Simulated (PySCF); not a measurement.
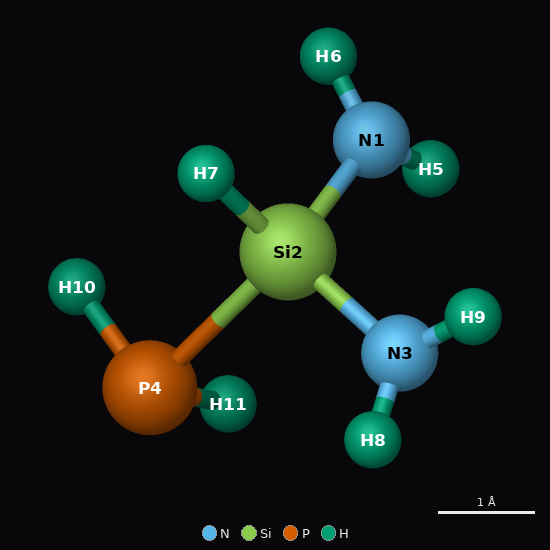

Atoms carry their numbers in the input. Computed geometry: PBE0-D3(BJ)/def2-SVP optimisation. No frequency run is at hand to confirm it as a minimum.

What are the angles Si2–N1–H5, Si2–N1–H6, N1–Si2–N3, N1–Si2–P4, N1–Si2–H7, N3–Si2–P4, N3–Si2–H7, P4–Si2–H7, Si2–N3–H8, Si2–N3–H9, Si2–P4–H10, Si2–P4–H11?

```
     angle  degrees
 Si2–N1–H5    119.7
 Si2–N1–H6    119.0
 N1–Si2–N3    106.6
 N1–Si2–P4    120.6
 N1–Si2–H7    103.9
 N3–Si2–P4    103.2
 N3–Si2–H7    118.9
 P4–Si2–H7    104.7
 Si2–N3–H8    120.0
 Si2–N3–H9    119.7
Si2–P4–H10     93.4
Si2–P4–H11     94.2
```

The PBE0-D3(BJ)/def2-SVP geometry optimisation behind this (11 atoms in its input) needed 25 s (wall time) on one thread of Arm Neoverse V1, with a peak memory of 0.41 GiB. The host was shared with other jobs.
